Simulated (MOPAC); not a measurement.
**AM1 (COSMO thf) run of C6H9ClO2Si (SMILES C=C[Si]1(CCl)OC=CCO1)**

Aim: a geometry optimisation of C6H9ClO2Si. 

The calculation is run with MOPAC 23.2.5.

3 further runs of the same task are left out: 1 that didn't finish, 2 set aside as unsound or not needed.

## (1) The system as given

C6H9ClO2Si has 19 atoms, charge 0, and is taken as a singlet. As SMILES, `C=C[Si]1(CCl)OC=CCO1`. Geometry: a rough force-field guess. This is one conformer, not always the lowest. The run starts from this shape.

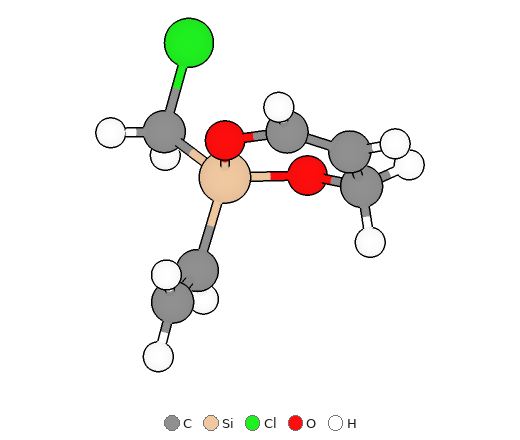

The structure, seen from a chosen angle (carbon grey, silicon light orange, chlorine green, oxygen red, hydrogen white).

## (2) A geometry optimisation at AM1 (COSMO thf)

Contents of mol.sdf:

```

     RDKit          3D

 19 19  0  0  0  0  0  0  0  0999 V2000
    2.5514   -0.7798    0.5371 C   0  0  0  0  0  0  0  0  0  0  0  0
    1.6789    0.1803    0.8706 C   0  0  0  0  0  0  0  0  0  0  0  0
    0.1775    0.6989   -0.1173 Si  0  0  1  0  0  4  0  0  0  0  0  0
    0.4353    2.4558   -0.7068 C   0  0  0  0  0  0  0  0  0  0  0  0
   -0.9781    3.0092   -1.6363 Cl  0  0  0  0  0  0  0  0  0  0  0  0
   -0.0575   -0.3583   -1.4002 O   0  0  0  0  0  0  0  0  0  0  0  0
   -1.0194   -1.3327   -1.2989 C   0  0  0  0  0  0  0  0  0  0  0  0
   -1.8034   -1.5554   -0.2355 C   0  0  0  0  0  0  0  0  0  0  0  0
   -1.7558   -0.7365    1.0219 C   0  0  0  0  0  0  0  0  0  0  0  0
   -1.1707    0.5528    0.8668 O   0  0  0  0  0  0  0  0  0  0  0  0
    2.4547   -1.3625   -0.3759 H   0  0  0  0  0  0  0  0  0  0  0  0
    3.3921   -1.0131    1.1844 H   0  0  0  0  0  0  0  0  0  0  0  0
    1.7980    0.7366    1.7937 H   0  0  0  0  0  0  0  0  0  0  0  0
    0.5679    3.1408    0.1353 H   0  0  0  0  0  0  0  0  0  0  0  0
    1.3110    2.5308   -1.3575 H   0  0  0  0  0  0  0  0  0  0  0  0
   -1.0573   -1.9275   -2.2037 H   0  0  0  0  0  0  0  0  0  0  0  0
   -2.5114   -2.3784   -0.2607 H   0  0  0  0  0  0  0  0  0  0  0  0
   -2.7820   -0.5746    1.3706 H   0  0  0  0  0  0  0  0  0  0  0  0
   -1.2310   -1.2866    1.8125 H   0  0  0  0  0  0  0  0  0  0  0  0
  2  1  2  0
  3  2  1  0
  3  4  1  6
  5  4  1  0
  6  3  1  0
  7  6  1  0
  8  7  2  0
  9  8  1  0
 10  9  1  0
 10  3  1  0
 11  1  1  0
 12  1  1  0
 13  2  1  0
 14  4  1  0
 15  4  1  0
 16  7  1  0
 17  8  1  0
 18  9  1  0
 19  9  1  0
M  END
$$$$
```

Contents of calc.mop:

```
AM1 EPS=7.43 CYCLES=200 GNORM=0.05 THREADS=1 AUX(PRECISION=6)


C    0.000000  1    0.000000  1    0.000000  1     0   0   0
C    1.339504  1    0.000000  1    0.000000  1     1   0   0
Si   1.870587  1  126.159175  1    0.000000  1     2   1   0
C    1.871007  1  108.429337  1  245.444204  1     3   2   1
Cl   1.779866  1  110.308977  1  180.782435  1     4   3   2
O    1.678907  1  109.957557  1    7.837359  1     3   2   1
C    1.372942  1  119.248068  1  101.238906  1     6   3   2
C    1.339803  1  125.909081  1  358.582139  1     7   6   3
C    1.501305  1  123.747550  1    1.021126  1     8   7   6
O    1.424322  1  114.555366  1   20.557051  1     9   8   7
H    1.087409  1  122.357409  1    0.015621  1     1   2   3
H    1.086371  1  120.639860  1  180.463820  1     1   2   3
H    1.084328  1  120.539496  1  179.352530  1     2   1   3
H    1.093590  1  111.239563  1  300.204198  1     4   3   2
H    1.093566  1  111.236095  1   61.350250  1     4   3   2
H    1.083460  1  110.641097  1  179.544651  1     7   6   3
H    1.085923  1  119.279372  1  181.826450  1     8   7   6
H    1.095851  1  108.505739  1  139.506875  1     9   8   7
H    1.096847  1  110.200026  1  256.387898  1     9   8   7
```

The run is started by

```bash
$ obabel mol.sdf -omopin -xk "AM1 EPS=7.43 CYCLES=200 GNORM=0.05 THREADS=1 AUX(PRECISION=6)" -O calc.mop
$ mopac calc.mop
```

calc.out:

```text
MOPAC v23.2.5
AM1 CALCULATION RESULTS
[...]
 *  GNORM      - EXIT WHEN GRADIENT NORM DROPS BELOW 0.050
[...]
           Empirical Formula: C6 H9 O2 Si Cl  =    19 atoms
      MOLECULAR POINT GROUP   :   C1
[...]
 CYCLE:     1 TIME:   0.020 TIME LEFT:  2.00D  GRAD.:   307.489 HEAT: -109.2350
[...]
 CYCLE:    23 TIME:   0.016 TIME LEFT:  2.00D  GRAD.:     7.481 HEAT: -123.4187
[...]
     SCF FIELD WAS ACHIEVED
[...]
          FINAL HEAT OF FORMATION =       -123.42388 KCAL/MOL =    -516.40553 KJ/MOL
          VAN DER WAALS AREA      =        188.22 SQUARE ANGSTROMS
          DIELECTRIC ENERGY       =         -0.26392 EV
          COSMO AREA              =        188.22 SQUARE ANGSTROMS
          COSMO VOLUME            =        199.48 CUBIC ANGSTROMS
          GRADIENT NORM           =          7.75329          =       1.77873 PER ATOM
          IONIZATION POTENTIAL    =          9.291633 EV
          HOMO LUMO ENERGIES (EV) =         -9.292  0.408
          NO. OF FILLED LEVELS    =         28
          MOLECULAR WEIGHT        =        176.6744         POINT GROUP:  C1
[...]
                             CARTESIAN COORDINATES
   1    C        0.159955283     0.193581774     0.111746072
   2    C        1.488131775     0.193581774     0.111746072
   3   Si        2.438169856     1.667181502     0.111746072
   4    C        3.386459033     1.832965786    -1.420961320
   5   Cl        4.236774545     3.359973420    -1.306995955
   6    O        1.343354083     3.081280390     0.280644988
   7    C        1.282979711     3.642000772     1.510227784
   8    C        1.955914083     3.242440442     2.604098662
   9    C        2.925543756     2.119565976     2.695609023
  10    O        3.550893720     1.793602524     1.481299520
  11    H       -0.431713893     1.124135132     0.119640745
  12    H       -0.441100544    -0.729224115     0.102399174
  13    H        2.031095764    -0.768642731     0.105394796
[...]
              NET ATOMIC CHARGES AND DIPOLE CONTRIBUTIONS
  ATOM NO.   TYPE          CHARGE      No. of ELECS.   s-Pop       p-Pop
    1          C          -0.110649        4.1106     1.24952     2.86113
    2          C          -0.628660        4.6287     1.30096     3.32770
    3         Si           1.573381        2.4266     0.74457     1.68205
    4          C          -0.525571        4.5256     1.29865     3.22692
    5         Cl          -0.113147        7.1131     1.98397     5.12918
    6          O          -0.524102        6.5241     1.86189     4.66221
    7          C           0.044974        3.9550     1.22844     2.72659
    8          C          -0.371464        4.3715     1.23830     3.13316
    9          C           0.047533        3.9525     1.20958     2.74289
   10          O          -0.577124        6.5771     1.87125     4.70587
   11          H           0.121177        0.8788     0.87882
   12          H           0.119352        0.8806     0.88065
[...]
 DIPOLE           X         Y         Z       TOTAL
 POINT-CHG.    -2.385    -1.882     0.566     3.090
 HYBRID        -0.108    -0.477    -0.425     0.648
 SUM           -2.493    -2.359     0.140     3.435
[...]
 * JOB ENDED NORMALLY *
[...]
```

It took 0.47 s on 1 thread of Arm Neoverse N1, shared host.

Step by step:

```csv
step,energy from the first frame kept (eV)
0,0.0000
1,-0.1259
2,-0.3652
3,-0.5304
4,-0.5591
5,-0.5660
6,-0.5797
7,-0.5860
8,-0.5936
9,-0.5991
10,-0.6026
11,-0.6047
12,-0.6072
13,-0.6109
14,-0.6119
15,-0.6122
16,-0.6126
17,-0.6132
18,-0.6153
19,-0.6150
20,-0.6150
21,-0.6151
22,-0.6151
```

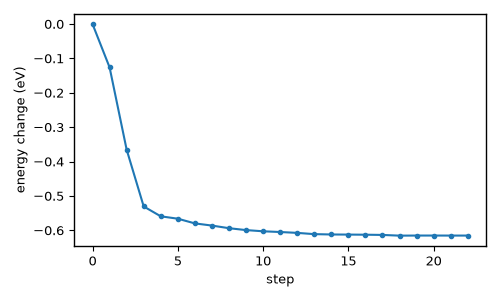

Energy along the run.

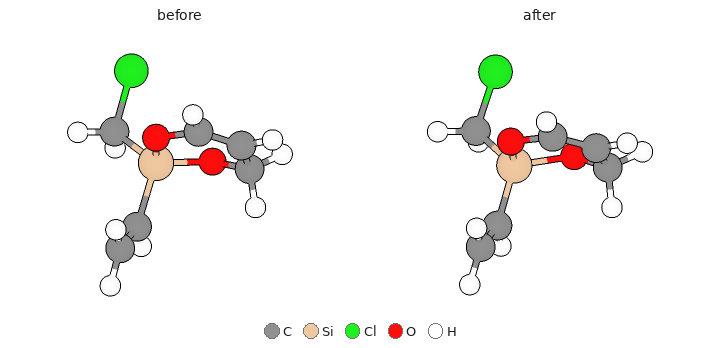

Before and after, at one scale.

After the run. Some bond lengths: C1–C2 1.328 Å, C2–Si3 1.753 Å, Si3–C4 1.810 Å, C4–Cl5 1.752 Å, Si3–O6 1.796 Å, O6–C7 1.353 Å, C7–C8 1.345 Å, C8–C9 1.486 Å, Si3–O10 1.769 Å, C9–O10 1.404 Å, C1–H11 1.103 Å, C1–H12 1.101 Å, C2–H13 1.105 Å, C4–H14 1.115 Å, C4–H15 1.115 Å, C7–H16 1.109 Å. Some angles: C1–C2–Si3 122.8°, C2–Si3–C4 111.2°, C2–Si3–O6 109.4°, C2–Si3–O10 113.6°, C4–Si3–O6 109.1°, C4–Si3–O10 108.6°, O6–Si3–O10 104.7°, Si3–C4–Cl5 106.2°, Si3–O6–C7 116.0°, O6–C7–C8 126.4°.

## (3) What came out

At AM1 (COSMO thf):

```
         quantity            value
    dipole moment           3.44 D
      HOMO energy         -9.29 eV
      LUMO energy          0.41 eV
    HOMO–LUMO gap          9.70 eV
heat of formation  -123.4 kcal/mol
```

What this shows: At the final geometry: Some bond lengths: C1–C2 1.328 Å, C2–Si3 1.753 Å, Si3–C4 1.810 Å, C4–Cl5 1.752 Å, Si3–O6 1.796 Å, O6–C7 1.353 Å, C7–C8 1.345 Å, C8–C9 1.486 Å, Si3–O10 1.769 Å, C9–O10 1.404 Å, C1–H11 1.103 Å, C1–H12 1.101 Å, C2–H13 1.105 Å, C4–H14 1.115 Å, C4–H15 1.115 Å, C7–H16 1.109 Å. Some angles: C1–C2–Si3 122.8°, C2–Si3–C4 111.2°, C2–Si3–O6 109.4°, C2–Si3–O10 113.6°, C4–Si3–O6 109.1°, C4–Si3–O10 108.6°, O6–Si3–O10 104.7°, Si3–C4–Cl5 106.2°, Si3–O6–C7 116.0°, O6–C7–C8 126.4°. The optimisation stopped short of its gradient threshold. The optimisation took 22 steps and changed the energy by -0.615 eV.
